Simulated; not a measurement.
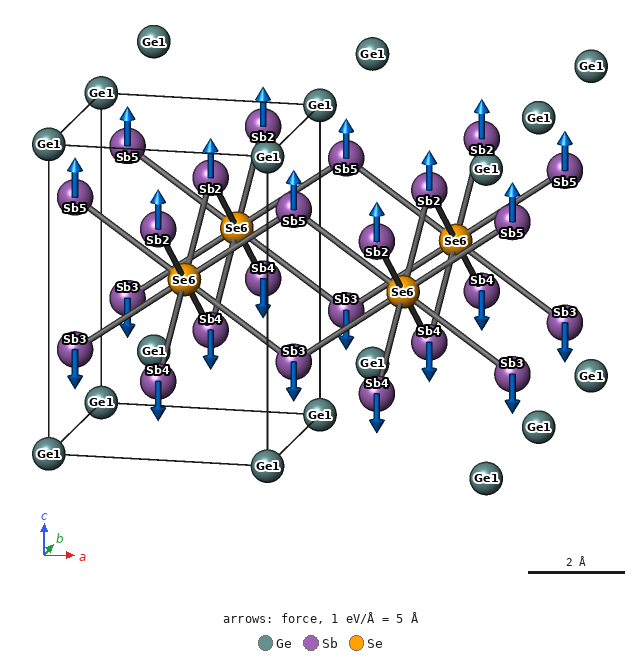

Starting geometry of crystalline GeSb$_{4}$Se (a generated structure, set up in P4/mmm) (coarse preliminary run) with the computed forces as blue arrows. A ball-and-stick model of the cell of the calculation, repeated 2 × 2 × 1 with one cell outlined, seen slightly off an axis.

Computed with DFT PBE, scalar-relativistic, plane waves, PAW. Settings: plane-wave cutoff 420 eV; k-point mesh 4 × 4 × 4; occupations gaussian; smearing width 0.1 eV; no spin polarisation; cell and atoms relaxed; force threshold 0.04 eV/Å; at most 70 steps.

Is this structure relaxed? If not, where do the atoms go?

It isn't relaxed: the largest force vector, on Sb atoms, is 0.17 eV/Å. The atoms end up moving mostly along the starting forces (cosine between the two patterns 1.00). The energy falls by 223 meV per atom in 14 accepted moves (18 points after the start). Largest force component: 0.17 eV/Å at the start, 0.0067 eV/Å at the end. The pressure goes from 11.21 to 0.17 GPa. The line search rejected the trial steps at points 7, 16 of the run, counted from 0. The SCF was repeated twice at an unchanged geometry on a basis and grid sized afresh for the cell, which shifted the energy by 25.0 meV per atom at most. The largest moves relative to the cell, 0.13 Å, are those of Sb2, Sb3, Sb4 and Sb5. Sb2 goes along +c. Se and Ge stay in place. The volume changes by +18.8 %, with a = b 4.701 → 4.415 Å (−6.1 %), c 6.657 → 8.966 Å (+34.7 %). Among the contacts that change: Sb2–Se6 2.864 → 3.211 Å. Among the angles between lasting bonds that change: Se6–Sb2–Se6 110.3° → 86.8°. The space group stays P4/mmm (No. 123).

Cost: the PBE cell relaxation behind this (6 atoms in its input) needed 4.6 min of wall time on one thread of Intel Xeon at 2.7 GHz, with a peak memory of 0.54 GiB. The command was `dft run input.yaml --threads 1 --pin off --max-ram 2560MiB --backend cpu --events-out ev --progress --plain --runs-dir out`. The host was shared, so the time is rough. The program was a development build.
